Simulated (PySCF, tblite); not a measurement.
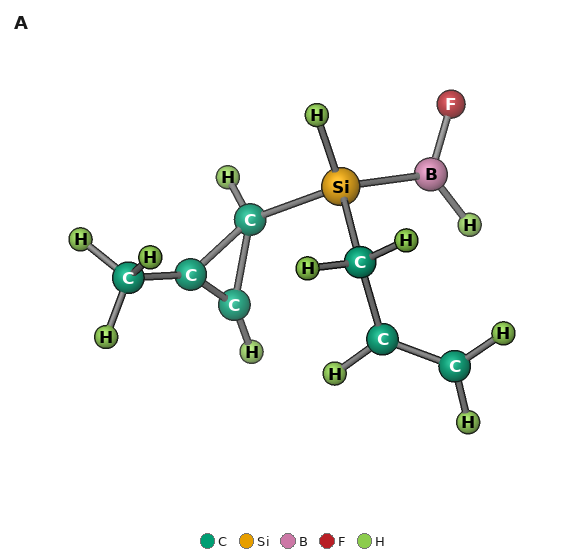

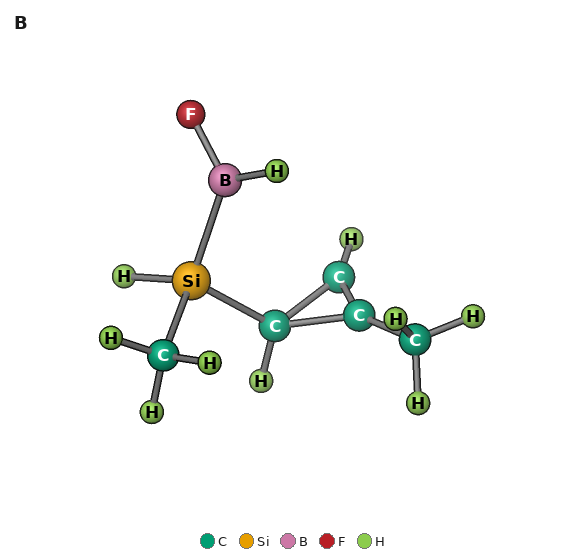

Two related species, optimised with GFN2-xTB; properties computed with PySCF 2.14.0. Both: charge 0, singlet.

**What are A and B?**

A is C7H12BFSi (C=CC[Si@@H](BF)[C@H]1C=C1C), B is C5H10BFSi (CC1=C[C@@H]1[Si@@H](C)BF).

Compare them. With PBE0/pcSseg-1: dipole moment (D), HOMO–LUMO gap (eV), HOMO energy (Kohn–Sham orbital) (eV), shielding of Si (ppm), Hirshfeld charge of Si (e), IAO charge of Si (e). With GFN2-xTB: mean Si–B length (Å), mean Si–C length (Å), mean Si–H length (Å).

```tsv
quantity	A	B
dipole moment (D)	2.23	2.00
HOMO–LUMO gap (eV)	5.01	4.96
HOMO energy (Kohn–Sham orbital) (eV)	−6.54	−6.49
shielding of Si (ppm)	404.8	399.8
Hirshfeld charge of Si (e)	0.27	0.27
IAO charge of Si (e)	0.70	0.71
mean Si–B length (Å)	1.973	1.977
mean Si–C length (Å)	1.918	1.908
mean Si–H length (Å)	1.483	1.480
```

Each is one conformer, and GFN2-xTB frequency runs at these geometries show minima.

The geometry is semi-empirical. Around B, Si such bond lengths and angles can be off by a tenth of an ångström or more and by several degrees, and values that hang on the shape move with them.

Wall-clock times with 18 to 22 atoms in the input: PBE0/pcSseg-1 NMR shielding in PySCF (2 runs), 2.3 to 2.8 min each. They ran on one thread of Intel Xeon at 2.5 GHz. The times give a sense of scale. The hosts were shared with other jobs.
